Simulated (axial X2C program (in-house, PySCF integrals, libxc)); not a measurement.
AtB: relativistic diatomic calculation

- system: AtB, single determinant with Ω = 0.
- method: PBE0, two-component X2C with atomic mean-field Coulomb and Gaunt terms, At dyall-cv3z, B dyall-v3z (cores contracted) (axial X2C program (in-house, PySCF integrals, libxc))

## Input
```
{"zs": [85, 5], "q": 0, "bas": ["dyall-cv3z", "dyall-v3z"], "levels": ["PBE0", "HF", "BP86"], "cc": true, "r0": 2.32, "thr": -1.0, "nmax": 90, "npts": 10, "nst": 2, "ntry": 6}
```

The line is the task of a batch: nuclear charges, charge, bases, the levels to run, a first guess of the distance and further settings. This report covers PBE0 with spin-orbit coupling. The log is that of the reference distance 2.254 Å, started from orbitals converged before.

The run was one of a batch that the task file lists, launched with:
```bash
python <driver script> task.json out
```

## Output
```
two-component X2C + atomic mean field  PBE0
basis functions 190  fitting functions 1084  grid points 5080
iter        total energy     max residual
   1     -22909.444373421     8.57e-05
   2     -22909.444373421     4.30e-06
converged
one-electron -31437.23335738  Coulomb 8876.01577502  exact exchange -104.63816025  xc functional -320.39550493  nuclear repulsion 99.77831173  atomic mean-field constant -22.97143762
```

## The points of the curve

| R (Å) | E (hartree) | dipole (D; origin at the first atom, positive when the second is positive) | highest filled (eV) | lowest empty (eV) |
| --- | --- | --- | --- | --- |
| 1.961 | −22909.420766 | −3.11 | −6.26 | −1.93 |
| 2.051 | −22909.434530 | −2.63 | −6.47 | −2.06 |
| 2.119 | −22909.440457 | −2.26 | −6.60 | −2.16 |
| 2.186 | −22909.443524 | −1.89 | −6.71 | −2.27 |
| 2.254 | −22909.444373 | −1.52 | −6.80 | −2.37 |
| 2.333 | −22909.443239 | −1.10 | −6.88 | −2.49 |
| 2.412 | −22909.440391 | −0.68 | −6.92 | −2.61 |
| 2.513 | −22909.434974 | −0.17 | −6.89 | −2.76 |
| 2.637 | −22909.426649 | 0.42 | −6.69 | −2.93 |
| 2.817 | −22909.412959 | 1.21 | −6.45 | −3.16 |

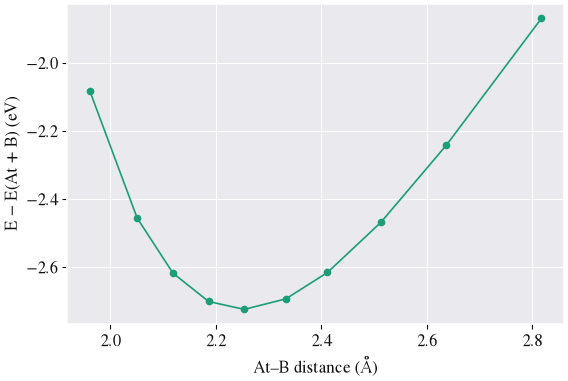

Fig. 1: Energy at 10 bond lengths, for one set of occupations held fixed; the line joins the points. A polynomial of degree 6 through 9 points gives rₑ = 2.251 Å, ωₑ = 516.0 cm⁻¹, ωₑxₑ = 2.3 cm⁻¹ and Bₑ = 0.3180 cm⁻¹. The minimum lies 2.72 eV below At + B, each computed as one determinant at the same level.

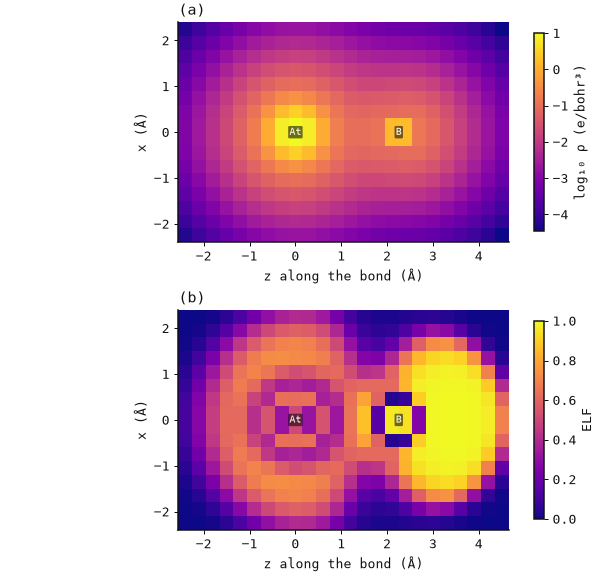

Fig. 2: (a) electron density on a logarithmic scale; (b) electron localisation function, in a plane that holds the axis, at 2.25 Å, on points 0.3 Å apart (one half computed, the other mirrored); the structure near the nuclei is finer than these points.

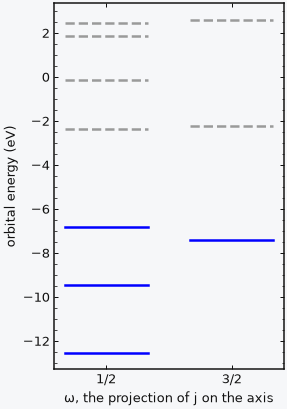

Fig. 3: Orbital energies near the frontier at 2.25 Å, filled (solid) and empty (dashed); the Kramers partners at −ω are degenerate and not drawn. The highest filled spinor (1/2; 39 % B p, 32 % At p) lies at −6.80 eV, the lowest empty one (1/2; 85 % B p, 7 % At p) at −2.37 eV.

## Summary

- outcome: converged
- bond length rₑ: 2.251 Å
- ωₑ: 516.0 cm⁻¹
- energy at the minimum: −22909.44438 hartree
- depth below the fragments: 2.72 eV
- hardware: 1 thread of AMD EPYC (Zen 3), 24 GiB of memory available, shared host
- wall time: 7 s
- peak memory: 0.67 GiB
